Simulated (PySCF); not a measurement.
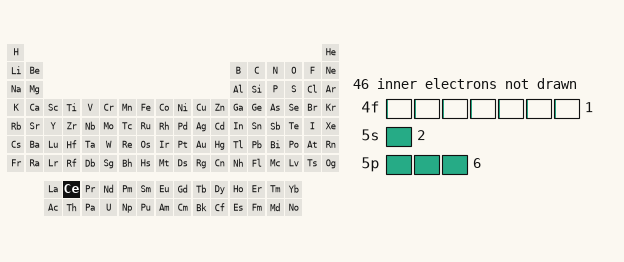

*Left, the place of cerium in the periodic table; right, the outer shells of the nominal configuration: a box for each of the 2l + 1 orbitals, shaded by the share of the shell that is filled, with the electron count at the right.*

# Atomic calculation, with input and output: Ce³⁺

System: Ce³⁺, configuration 1s2 2s2 2p6 3s2 3p6 3d10 4s2 4p6 4d10 4f1 5s2 5p6, multiplicity 2.
Method: unrestricted TPSS, jorge-DZP-DKH, spin-free X2C-1e, Gaussian nucleus (PySCF).

The input:
```python
from pyscf import gto, scf, dft, mp, cc
import basis_set_exchange as bse
mol = gto.M(atom="Ce 0 0 0", charge=3, spin=1, symmetry="D2h",
            basis=gto.basis.parse(bse.get_basis("jorge-DZP-DKH", elements=["Ce"], fmt="nwchem", header=False)),
            nucmod="G")
mf = dft.UKS(mol, xc="TPSS").sfx2c1e()
mf.irrep_nelec = {'Ag': (9, 9), 'B1g': (2, 2), 'B2g': (2, 2), 'B3g': (2, 2), 'B1u': (4, 4), 'B2u': (5, 4), 'B3u': (4, 4)}
mf.kernel()
```

The script is an equivalent of what the driver set up; the driver started from orbitals of its own, so the log can be shorter than this script's would be, and it computed the properties (radii, ⟨L²⟩, response) afterwards. It held the occupations shell by shell, which the script's counts by irreducible representation don't always enforce.

The run was one of a batch that the task file lists, launched with:
```bash
OMP_NUM_THREADS=1 python <driver script> TASK.json OUT
```

Log (extracts):
```
damping factor = 0
level_shift factor = 0
DIIS = <class 'pyscf.scf.diis.CDIIS'>
diis_start_cycle = 1
diis_space = 10
diis_damp = 0
SCF conv_tol = 1e-09
SCF conv_tol_grad = None
number electrons alpha = 28  beta = 27
XC functionals = TPSS
    J. Tao, J. P. Perdew, V. N. Staroverov, and G. E. Scuseria.,  Phys. Rev. Lett. 91, 146401 (2003)
    J. P. Perdew, J. Tao, V. N. Staroverov, and G. E. Scuseria.,  J. Chem. Phys. 120, 6898 (2004)
    J. Tao, J. P. Perdew, V. N. Staroverov, and G. E. Scuseria.,  Phys. Rev. Lett. 91, 146401 (2003)
    J. P. Perdew, J. Tao, V. N. Staroverov, and G. E. Scuseria.,  J. Chem. Phys. 120, 6898 (2004)
cycle= 1 E= -8850.75997235315  delta_E= -0.00729  |g|= 0.0277  |ddm|= 0.415
cycle= 2 E= -8850.76027725769  delta_E= -0.000305  |g|= 0.0103  |ddm|= 0.0682
cycle= 3 E= -8850.76031859282  delta_E= -4.13e-05  |g|= 0.00103  |ddm|= 0.0205
cycle= 4 E= -8850.76031881148  delta_E= -2.19e-07  |g|= 0.000161  |ddm|= 0.00192
cycle= 5 E= -8850.7603188219  delta_E= -1.04e-08  |g|= 2.13e-05  |ddm|= 0.000332
cycle= 6 E= -8850.76031882212  delta_E= -2.22e-10  |g|= 1.93e-06  |ddm|= 5.82e-05
converged SCF energy = -8850.76031882212  <S^2> = 0.75101258  2S+1 = 2.0010123
```

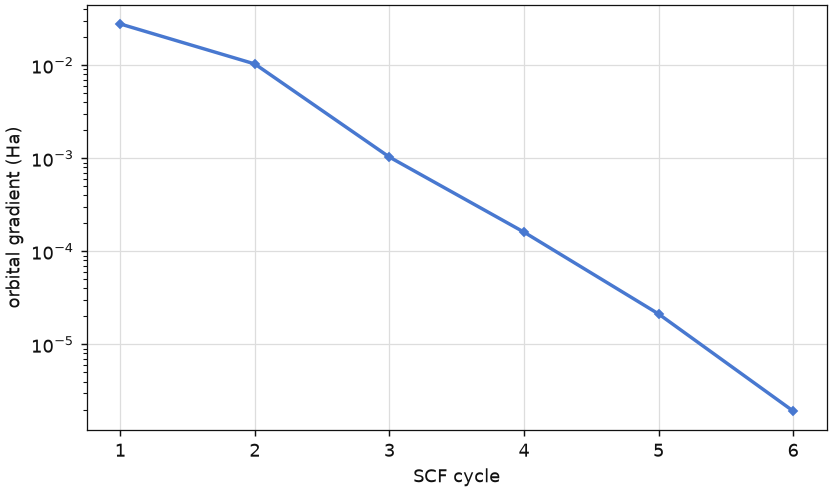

*Convergence: orbital gradient against the SCF cycle.*

The residual falls at every step. It goes from 0.028 to 1.9×10⁻⁶ in 6 steps.

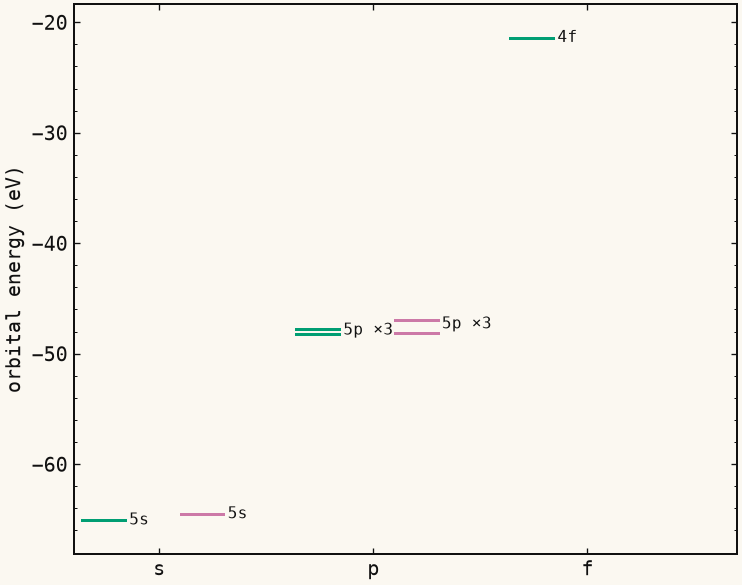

*Orbital energies of the mean field, from the top down to −65.1 eV, by angular momentum, α spin at the left of each column and β at the right; ×n counts the orbitals under one label. Empty levels that the record names by l alone aren't drawn.*

The highest filled orbital is 4f α at −21.4 eV, the lowest empty one d α at −24.7 eV.

Summary:

- outcome: converged
- total energy: −8850.7603 hartree
- ⟨S²⟩: 0.751
- ⟨L²⟩: 12.01
- SCF iterations: 6
- hardware: 1 thread of Arm Neoverse V2, 23 GiB of memory available, shared host
- wall time: 4.8 s

Notes:

The driver held the occupations shell by shell, and empty d levels lie below the filled 4f.
